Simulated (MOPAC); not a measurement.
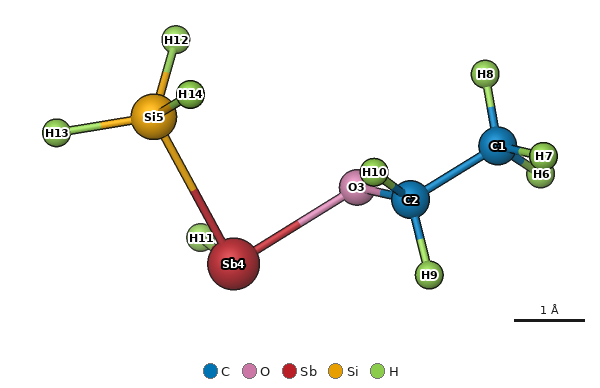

Fig. 1: The structure as given in the input (ball-and-stick view, seen at a tilt; atoms are numbered from 1 in the order of the input). Sticks mark near contacts. Bond lengths as drawn: C–C 1.48 Å, C–H 1.07 to 1.19 Å, C–O 1.42 Å, H–Sb 1.78 Å, H–Si 1.42 to 1.49 Å, O–Sb 2.12 Å and Sb–Si 2.54 Å.

## Run report: C$_{2}$H$_{9}$OSbSi, property calculation

The run: property calculation of C$_{2}$H$_{9}$OSbSi. Method and program: PM6-DH2X, closed shell, dispersion DH2X, COSMO solvent hexane (MOPAC 23.2.5).

The geometry: force field.

**Input file (calc.mop)**
```
ENPART EPS=1.88 AM1 1SCF MULLIK ITRY=87 PM6-DH2X AUX(PRECISION=6) THREADS=1
C2H9OSbSi, PM6-DH2X

C     0.000000  0    0.000000  0    0.000000  0   0   0   0
C     1.478504  1    0.000000  0    0.000000  0   1   0   0
O     1.419788  1  109.529430  1    0.000000  0   2   1   0
Sb    2.122832  1  104.603260  1 -177.918440  1   3   2   1
Si    2.539407  1   89.887520  1   95.208310  1   4   3   2
H     1.187643  1  108.799870  1  -60.740100  1   1   2   3
H     1.109268  1  105.502190  1  120.352240  1   1   6   2
H     1.066274  1  111.548110  1 -115.302180  1   1   7   6
H     1.136180  1  112.546290  1   61.801660  1   2   3   4
H     1.122445  1  108.189810  1 -114.322100  1   2   9   1
H     1.781189  1   87.496220  1 -175.050710  1   4   3   2
H     1.442528  1  110.863870  1  -44.465150  1   5   4  11
H     1.420696  1  109.893700  1  -95.499830  1   5  12  11
H     1.494783  1  112.690460  1  119.966990  1   5  13  12
```

Machine: 1 thread of Arm Neoverse N1, 98 GiB of memory available, shared host.

Launched with:
```bash
mopac calc.mop
```

**Output**
```
MOPAC v23.2.5
AM1 CALCULATION RESULTS

 *  AM1        - The AM1 Hamiltonian to be used
 *  PM6-DH2X   - CORRECT DISPERSION, HALOGEN AND HYDROGEN BOND TERMS USING PM6-DH2X
 *  EPS=1.88   - USE COSMO IMPLICIT SOLVATION MODEL
 *  1SCF       - DO 1 SCF AND THEN STOP
 *  THREADS=1  - MULTI-THREADING NOT USED
 *  ITRY=      - DO A MAXIMUM OF    87 ITERATIONS FOR SCF
 *  AUX        - OUTPUT AUXILIARY INFORMATION
 *  ENPART     - ENERGY TO BE PARTITIONED INTO COMPONENTS
 *  MULLIK     - THE MULLIKEN ANALYSIS TO BE PERFORMED

           ONLY ONE OF MNDO, MNDOD, AM1, PM3, RM1, PM6, PM7, PM8, AND INDO ALLOWED

          IMPOSSIBLE OPTION REQUESTED
 *
 *  Errors detected in keywords.  Job stopped here to avoid wasting time.
 *

 *                                                                            *
 *     Error and normal termination messages reported in this calculation     *
 *                                                                            *
 * IMPOSSIBLE OPTION REQUESTED                                                *
 * JOB ENDED NORMALLY                                                         *
 *                                                                            *

 TOTAL JOB TIME:             0.00 SECONDS

 == MOPAC DONE ==
```

**What the run reported**

```json
{"quantity": "outcome", "value": "refused by the program"}
```

**What went wrong**

Some settings of this run were drawn to be unusual or wrong. The program refused the input: “IMPOSSIBLE OPTION REQUESTED”
